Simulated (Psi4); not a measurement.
**SnH2Cl2 (SMILES [Cl][SnH2][Cl]): MP2/def2-SVPD (core potential)**

What is the energy change on altering one bond length of SnH2Cl2 at MP2/def2-SVPD (core potential)? 

Program for the calculation: Psi4 1.11.

### Step 1. The structure to begin with

The species is SnH2Cl2 (5 atoms), meant as a singlet with charge 0. SMILES: `[Cl][SnH2][Cl]`. The coordinates come from a PBE0-D4/def2-TZVP relaxation.

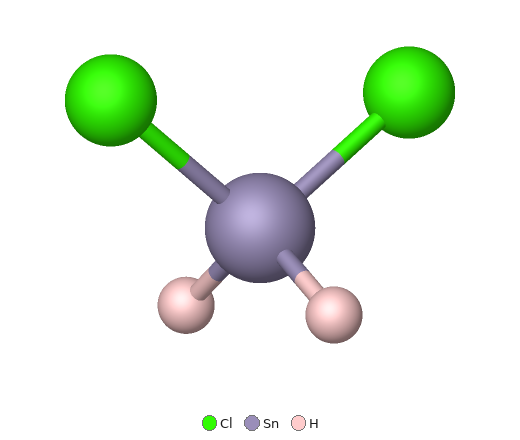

The structure, seen from a chosen angle (chlorine green, tin purple, hydrogen pink).

### Step 2. A single-point energy at MP2/def2-SVPD (core potential)

job.dat reads:

```
memory 1600 mb

molecule geom {
  0 1
  Cl    -1.795300    -0.326200     1.206500
  Sn     0.192400    -0.102900     0.038600
  Cl    -0.250400     1.295500    -1.753900
  H      0.602200    -1.626300    -0.582100
  H      1.301000     0.686300     1.049400
  symmetry c1
}

set globals {
  basis           def2-SVPD
  puream          true
  e_convergence   1e-09
  d_convergence   1e-08
  scf_type        pk
  num_frozen_docc 14
  mp2_type        conv
}

energy("mp2")
print_variables()
```

Run with:

```sh
$ psi4 -n 1 job.dat job.out
```

job.out:

```text
[...]
    !!!  WARNING: ECP capability is in beta. Please check occupations closely.  !!!
[...]
  Running in c1 symmetry.
[...]
  Nuclear repulsion =  237.041522240699976
[...]
  Multiplicity = 1
[...]
  Nalpha       = 29
  Nbeta        = 29
[...]
    Number of basis functions: 102
[...]
   @RHF iter   1: -1133.27441549058494   -1.46400e+00   2.79541e-03 DIIS/ADIIS
[...]
   @RHF iter  10: -1133.31241868045504   -1.90994e-11   8.78609e-09 DIIS
[...]
    Orbital Energies [Eh]
    ---------------------
    Doubly Occupied:
       1A   -104.800657     2A   -104.800642     3A    -10.561240
       4A    -10.561238     5A     -8.035797     6A     -8.035789
       7A     -8.033332     8A     -8.033327     9A     -8.033286
      10A     -8.033283    11A     -5.938885    12A     -4.130905
      13A     -4.129030    14A     -4.125276    15A     -1.404063
      16A     -1.400205    17A     -1.394483    18A     -1.390849
      19A     -1.390614    20A     -1.088916    21A     -1.069663
      22A     -0.694422    23A     -0.528524    24A     -0.517577
      25A     -0.516852    26A     -0.469324    27A     -0.464846
      28A     -0.458474    29A     -0.447410
[...]
  @RHF Final Energy: -1133.31241868045504
   => Energetics <=
    Nuclear Repulsion Energy =            237.0415222406999760
    One-Electron Energy =               -2119.7300621846989088
    Two-Electron Energy =                 749.3761212635438369
    Total Energy =                      -1133.3124186804550391
[...]
 Multipole Moments:
 ------------------------------------------------------------------------------------
     Multipole            Electronic (a.u.)      Nuclear  (a.u.)        Total (a.u.)
 ------------------------------------------------------------------------------------
 L = 1.  Multiply by 2.5417464519 to convert [e a0] to [Debye]
 Dipole X            :         28.5400327          -27.5310149            1.0090178
 Dipole Y            :        -13.7983821           13.3106074           -0.4877748
 Dipole Z            :          7.3344976           -7.0751724            0.2593252
 Magnitude           :                                                    1.1503437
[...]
	SCS-MP2 Total Energy (a.u.)        : -1133.70977829576691
	SOS-MP2 Total Energy (a.u.)        : -1133.67449734453135
	SCSN-MP2 Total Energy (a.u.)       : -1133.49870210297945
[...]
	SOS-PI-MP2 Total Energy (a.u.)     : -1133.73484378854414
[...]
	MP2 Total Energy (a.u.)            : -1133.71999375422570
[...]
```

Wall time 6.9 s (1 thread of Intel Xeon Platinum 8375C at 2.90GHz (Ice Lake), shared host); peak memory 0.64 GiB.

### Step 3. The distorted shape, same level

run.py reads:

```python
import psi4

psi4.set_memory(1600000000)
psi4.set_num_threads(1)
psi4.core.set_output_file('cl2h2sn.out', False)

geom = psi4.geometry("""
0 1
Cl    -1.662464    -0.745706     1.744232
Sn     0.325236    -0.522406     0.576332
Cl    -0.250400     1.295500    -1.753900
H      0.735036    -2.045806    -0.044368
H      1.433836     0.266794     1.587132
symmetry c1
""")

psi4.set_options({
    'basis': 'def2-SVPD',
    'puream': True,
    'e_convergence': 1e-09,
    'd_convergence': 1e-08,
    'scf_type': 'pk',
    'num_frozen_docc': 14,
    'mp2_type': 'conv',
})

e = psi4.energy('mp2')
print(f'mp2 energy: {e:.10f} Eh')
```

Run with:

```sh
$ python run.py
```

cl2h2sn.out:

```text
[...]
    !!!  WARNING: ECP capability is in beta. Please check occupations closely.  !!!
[...]
  Running in c1 symmetry.
[...]
  Nuclear repulsion =  210.901318039333006
[...]
  Multiplicity = 1
[...]
  Nalpha       = 29
  Nbeta        = 29
[...]
    Number of basis functions: 102
[...]
   @RHF iter   1: -1133.21918004065424   -1.61008e+00   2.68485e-03 ADIIS/DIIS
[...]
   @RHF iter  12: -1133.25869983830103   -2.50111e-12   3.93878e-09 DIIS
[...]
    Orbital Energies [Eh]
    ---------------------
    Doubly Occupied:
       1A   -104.828703     2A   -104.754547     3A    -10.588776
       4A    -10.510416     5A     -8.063314     6A     -8.060764
       7A     -8.060644     8A     -7.984621     9A     -7.982834
      10A     -7.982828    11A     -5.977138    12A     -4.168703
      13A     -4.166692    14A     -4.162699    15A     -1.438167
      16A     -1.434079    17A     -1.431044    18A     -1.427015
      19A     -1.426884    20A     -1.104042    21A     -0.997992
      22A     -0.712117    23A     -0.544585    24A     -0.530400
      25A     -0.500062    26A     -0.480515    27A     -0.418006
      28A     -0.409455    29A     -0.409400
[...]
  @RHF Final Energy: -1133.25869983830103
   => Energetics <=
    Nuclear Repulsion Energy =            210.9013180393330060
    One-Electron Energy =               -2067.2071551472690771
    Two-Electron Energy =                 723.0471372696350727
    Total Energy =                      -1133.2586998383007995
[...]
 Multipole Moments:
 ------------------------------------------------------------------------------------
     Multipole            Electronic (a.u.)      Nuclear  (a.u.)        Total (a.u.)
 ------------------------------------------------------------------------------------
 L = 1.  Multiply by 2.5417464519 to convert [e a0] to [Debye]
 Dipole X            :         30.3434289          -29.1447304            1.1986985
 Dipole Y            :        -19.8047684           18.4068413           -1.3979271
 Dipole Z            :         15.0757836          -13.6076369            1.4681467
 Magnitude           :                                                    2.3551079
[...]
	SCS-MP2 Total Energy (a.u.)        : -1133.66058225465895
	SOS-MP2 Total Energy (a.u.)        : -1133.65617762990746
	SCSN-MP2 Total Energy (a.u.)       : -1133.44339339081057
[...]
	SOS-PI-MP2 Total Energy (a.u.)     : -1133.68675284464643
[...]
	MP2 Total Energy (a.u.)            : -1133.66939150416192
[...]
```

On the terminal:

```text
mp2 energy: -1133.6693915042 Eh
```

Run time: 6.9 s. Hardware: 1 thread of Intel Xeon Platinum 8375C at 2.90GHz (Ice Lake), shared host; peak memory 0.64 GiB.

### Step 4. Outcome

Level: MP2/def2-SVPD (core potential), 14 core orbitals frozen.

| quantity | value |
| --- | --- |
| first shape: total energy | -1133.71999 Eh |
| first shape: HOMO energy (Hartree–Fock orbitals) | -12.17 eV |
| first shape: LUMO energy (Hartree–Fock orbitals) | 1.41 eV |
| first shape: HOMO–LUMO gap (Hartree–Fock orbitals) | 13.59 eV |
| first shape: correlation energy (14 core orbitals frozen) | -407.6 mEh |
| distorted shape: total energy | -1133.66939 Eh |
| distorted shape: HOMO energy (Hartree–Fock orbitals) | -11.14 eV |
| distorted shape: LUMO energy (Hartree–Fock orbitals) | -0.65 eV |
| distorted shape: HOMO–LUMO gap (Hartree–Fock orbitals) | 10.49 eV |
| distorted shape: correlation energy (14 core orbitals frozen) | -410.7 mEh |
| energy change with the Sn2–Cl3 bond stretched from 2.316 to 3.011 Å | 1.377 eV |

**Reading.** With the Sn2–Cl3 bond stretched from 2.316 to 3.011 Å the energy rises by 1.38 eV (133 kJ/mol). The first shape isn't relaxed at this level, so the change isn't measured from a minimum.
